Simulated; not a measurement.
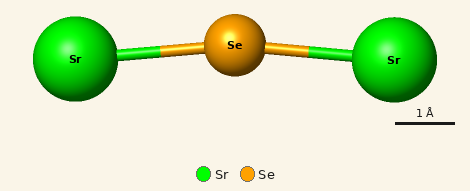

The input geometry (ball-and-stick view, seen on its broad side). Sticks mark near contacts. Bond lengths as drawn: Se–Sr 2.74 Å.

## Sr₂Se (charge +2): single-point calculation

System: Sr₂Se, charge +2.
Method: UHF, ccsd_t/def2-mTZVPP.

The geometry comes from this level: B3LYP-D4/def2-TZVP.

**Input**
```yaml
crystal:
  periodic: [true, true, true]
  atoms:
    - {symbol: Sr, position_ang: [-0.846172, 2.582795, 0.269723]}
    - {symbol: Sr, position_ang: [0.716687, -2.610540, -0.362339]}
    - {symbol: Se, position_ang: [0.129484, 0.027745, 0.092616]}
basis:
  gaussian: {orbitals: def2-mTZVPP}
total_charge: 2
magnetization: {spin_polarized: true, initial_magnetization: 0}
hamiltonian: {xc: {name: HF}}
correlation: {method: ccsd_t}
scf: {lower_state_search: full}
```

Hardware: 4 threads of Arm Neoverse V2, 23 GiB of memory available, shared host.

Launch command:
```bash
dft run in.yaml --threads 4 --pin off --events-out ev --progress --plain --max-ram 3916MiB
```

**The program's output**
```
Error: YAML parse error: error: line 2 column 3: crystal: missing field `lattice` (a structure is typed as `lattice` and `atoms`, a molecule's as `atoms` in Å alone, or read from a run's directory, `checkpoint`)
 --> <input>:2:3
  |
1 | crystal:
2 |   periodic: [true, true, true]
  |   ^ crystal: missing field `lattice` (a structure is typed as `lattice` and `atoms`, a molecule's as `atoms` in Å alone, or read from a run's directory, `checkpoint`)
3 |   atoms:
4 |     - {symbol: Sr, position_ang: [-0.846172, 2.582795, 0.269723]}
  |
```

**Outcome**

| quantity | value |
| --- | --- |
| outcome | refused by the program |

The input was spoiled on purpose: periodic. The program refused the input: “YAML parse error: error: line 2 column 3: crystal: missing field `lattice` (a structure is typed as `lattice` and `atoms`, a molecule's as `atoms` in Å alone, or read from a run's directory, `checkpoint`) --> <input>:2:3 | 1 | crystal: 2 | periodic: [true, true, true] | ^ crystal: missing field `lattice` (a structure …”

Time and hardware: the run behind this (3 atoms in its input) lasted 0.05 s of wall time on 4 threads of Arm Neoverse V2. The machine was shared, and the program was a development build.
